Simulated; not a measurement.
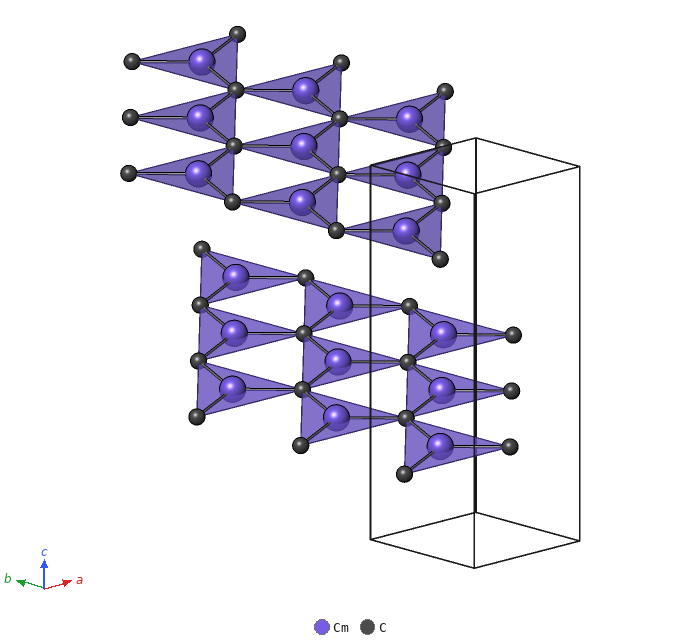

Polyhedra are drawn about Cm (bonds: C–Cm below 2.5 Å); other atoms are plain spheres.

CmC (space group P6_3/mmc, No. 194): coordinates from a relaxation at fixed volume with the program, DFT LDA, scalar-relativistic, plane waves, PAW; the starting structure was generated, so it need not be a known form of this composition.

**What figure surrounds each Cm atom, and what does it share with the other drawn polyhedra?**

Cm: CmC3 triangle, sharing corners with six neighbours.

**What is the connectivity of the polyhedra: isolated, groups, chains, layers or framework?**

They form layers of corner-sharing triangles parallel to (001).

The LDA fixed-volume relaxation behind this (4 atoms in its input) took 46 s of wall time on 4 threads (processor not recorded). The program was a development build.
